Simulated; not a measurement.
# Wurtzite SiC, size series (200 atoms): repeated cells from small to large, part 2 of 2

Wanted: cost and convergence against size for wurtzite SiC, size series (200 atoms).

Kohn-Sham DFT, PBEsol, PAW (set soft_2), plane waves.

So far. Step 5 (Plane waves, 400 atoms): The energy lies 9.57 meV/atom above the dense-mesh reference. Step 6 (Support functions, 400 atoms): The energy lies 7.64 meV/atom above the dense-mesh reference, and 1.9 meV/atom below plane waves of the same size, an offset between the two bases that leaves the sampling error alike.

**7. Cost and error against size**

Differences are against the typed cell on a 2×2×3 mesh, which samples like Γ on 2400 atoms (r.m.s. force component 2.44 eV/Å, gap 1.39 eV). Every repeated cell is solved at Γ, and forces are averaged over the copies of each atom. Hardware: 4 threads of Intel Xeon 6975P-C (Granite Rapids), shared host.

| atoms | repeats | basis | Δ force, r.m.s. (meV/Å) | Δ energy (meV/atom) | less plane waves of the same size (meV/atom) | gap (eV) | spread among copies (meV/Å) | SCF cycles | time | host memory (GiB) |
| --- | --- | --- | --- | --- | --- | --- | --- | --- | --- | --- |
| 200 | 1×1×1 | plane waves | 36.3 | 8.41 | - | 1.55 | - | 8 | 15 s | 3.3 |
| 200 | 1×1×1 | support functions | 36.3 | 6.45 | -2.0 | 1.55 | - | 9 | 90 s | 5.3 |
| 400 | 1×1×2 | plane waves | 18.9 | 9.57 | - | 1.55 | 0 | 8 | 72 s | 8.7 |
| 400 | 1×1×2 | support functions | 19.0 | 7.64 | -1.9 | 1.55 | 0.15 | 9 | 3.8 min | 8.2 |

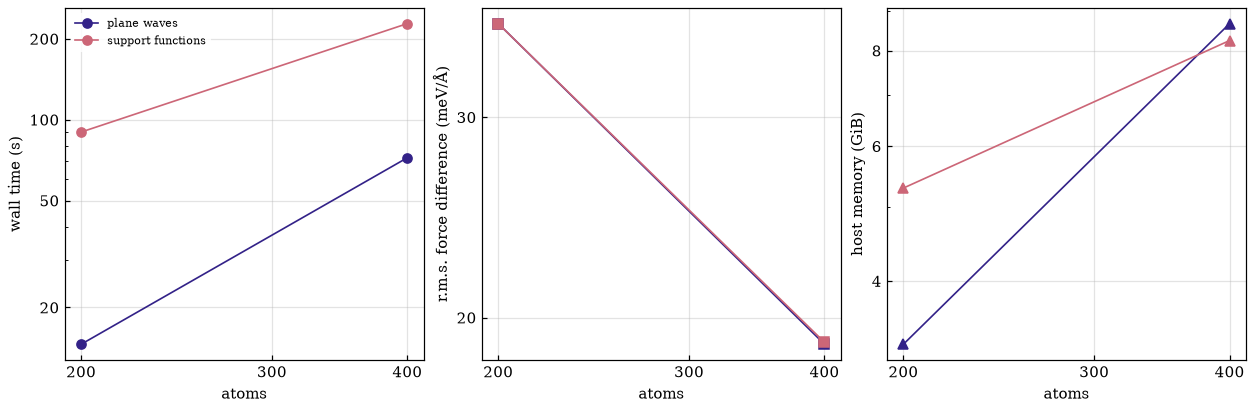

Time, error and memory against the number of atoms.

**8. The reference in detail**

With the settings judged, the reference run is read for its physics.

Neighbours are counted within 2.28 Å (C-Si), cutoffs set anew for this text.

Length of the force by element and coordination:

| element | coordination | atoms | mean length of the force (eV/Å) | spread | least | most |
| --- | --- | --- | --- | --- | --- | --- |
| C | all | 100 | 3.53 | 1.90 | 0.724 | 8.90 |
| C | 3 | 2 | 4.45 | 0.411 | 4.04 | 4.86 |
| C | 4 | 98 | 3.51 | 1.91 | 0.724 | 8.90 |
| Si | all | 100 | 3.96 | 1.96 | 0.957 | 11.3 |
| Si | 3 | 2 | 3.92 | 0.0939 | 3.83 | 4.02 |
| Si | 4 | 98 | 3.96 | 1.98 | 0.957 | 11.3 |

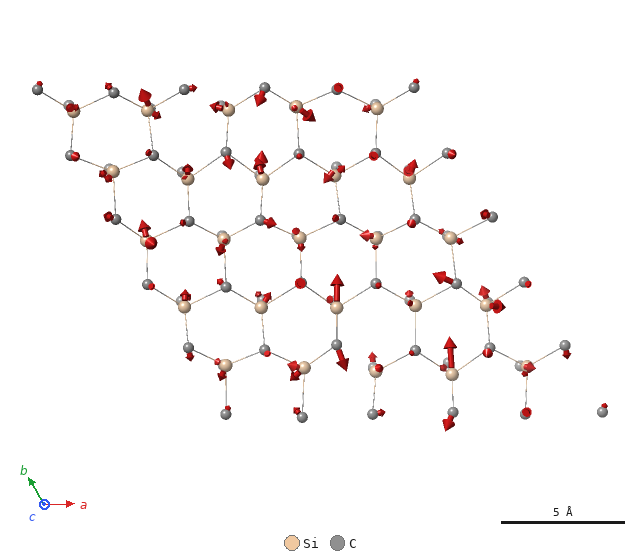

Forces as arrows; the longest in the cell is 11.3 eV/Å. Drawn is a slice 4 Å thick, seen along the normal of the ab plane. Bonds to atoms that aren't drawn are left out.

Löwdin charges by element and coordination (they lack the spilled electrons, 0.042 e an atom on average):

```
element  coordination  atoms  mean charge (e)  spread  least    most
      C           all    100           -0.974  0.0422  -1.15  -0.894
      C             3      2           -0.970  0.0356  -1.01  -0.934
      C             4     98           -0.974  0.0423  -1.15  -0.894
     Si           all    100             1.06   0.045  0.957    1.14
     Si             3      2            0.985  0.0187  0.966    1.00
     Si             4     98             1.06  0.0442  0.957    1.14
```

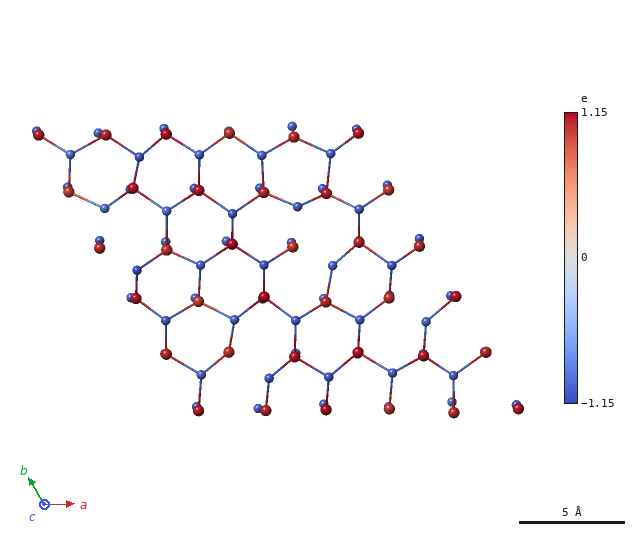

Atoms coloured by Löwdin charge. Drawn is a slice 4 Å thick, seen along the normal of the ab plane.

Density of states as counts of states in windows of 1 eV (from the Fermi level), total and the larger projections:

```
from (eV)  to (eV)  total   C p  Si p  Si s  C s
      -10       -9    6.5   2.9   1.5   1.5  0.6
       -9       -8   49.8  24.6   8.6  13.2  3.1
       -8       -7   54.8  26.8  10.4  12.3  5.0
       -7       -6   56.8  28.7  14.9   7.0  5.7
       -6       -5   62.9  34.5  18.2   5.3  4.4
       -5       -4   75.5  44.8  21.8   4.3  3.8
       -4       -3   92.1  58.9  25.7   3.4  2.9
       -3       -2   98.5  67.8  24.4   2.4  2.3
       -2       -1   74.0  54.7  15.3   1.2  1.2
       -1        0   29.6  23.8   4.2   0.3  0.4
        0        1    0.3   0.3   0.0   0.0  0.0
        1        2    4.4   0.9   2.0   0.3  0.4
        2        3   38.4   6.4  16.6   3.4  5.4
        3        4   61.4  10.4  26.1   6.0  8.0
        4        5   67.3  11.5  27.3   8.6  7.6
```

The curve was stored every 0.10 eV, coarse against its broadening of 0.08 eV, so these counts are rough.

With fixed occupations the program's Fermi level is the highest filled level; weight inside the gap is the broadening of levels at its edges.

Between -17 and -10 eV lie 199 more states.

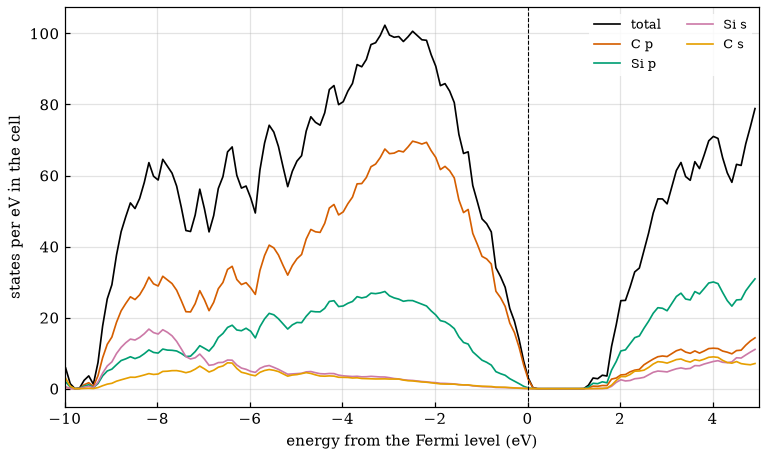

Total and projected density of states, with the broadening of the input.

The levels nearest the highest filled one (over half full), pooled over k-points and spins:

| level less the highest filled one (eV) | occupation |
| --- | --- |
| -0.165 | 2 |
| -0.120 | 2 |
| -0.111 | 2 |
| -0.078 | 2 |
| -0.0229 | 2 |
| 0 | 2 |
| 1.39 | 0 |
| 1.42 | 0 |
| 1.44 | 0 |
| 1.57 | 0 |
| 1.59 | 0 |
| 1.61 | 0 |

Mean Löwdin charges: C -0.97, Si +1.06 e (they miss 1.0 % of the electrons, so they add up to more than the cell's charge). The largest share in the top eV of filled states is C p (83 % of the projected weight), and in the lowest eV of empty states Si p (54 % of the projected weight).

**9. Outcome**

```
free energy per atom                             : -434.1053 eV/atom
density                                          : 3.219 g/cm³
pressure                                         : 5.866 GPa
r.m.s. force component                           : 2.438 eV/Å
gap (highest filled to lowest empty level) : 1.388 eV
wall time of the 5 DFT runs                      : 14 min
```

What this shows: Repeating the cell at Γ samples more k-points: in plane waves the energy difference from the dense mesh goes from 8.41 meV/atom at 200 atoms to 9.57 at 400, and the force difference from 36 to 19 meV/Å; the gap stays at 1.55 eV. At equal size the support functions lie 1.9 to 2.0 meV/atom below plane waves, likely because their grid holds more waves than 420 eV; no run tests this. At the largest size the support functions' forces differ from the reference by 0.78 % of the r.m.s. force, which holds the difference of sampling between the two as well as that of the basis.

Between filled and empty levels lie 1.39 eV (on the run's k-points); a semilocal functional tends to put such gaps too low.

Caveats: The geometry was built by rule, was displaced at random and isn't relaxed at this level: its force components are 2.4 eV/Å r.m.s. The stress is far from hydrostatic: its diagonal is 3.4, 9.1, 5.1 GPa, compression counted positive. The pressure of 5.9 GPa belongs to a cell and atoms that aren't relaxed at this level.

[Logs are printed without paths, hosts, clocks, repeated set-up lines and the standing remarks that a program may print on its own settings, such as how far it seeks lower states.]

[Hosts, paths, dates, database ids (printed as entryN), source tags and the programs' standing remarks are cut or masked in the printed files.]
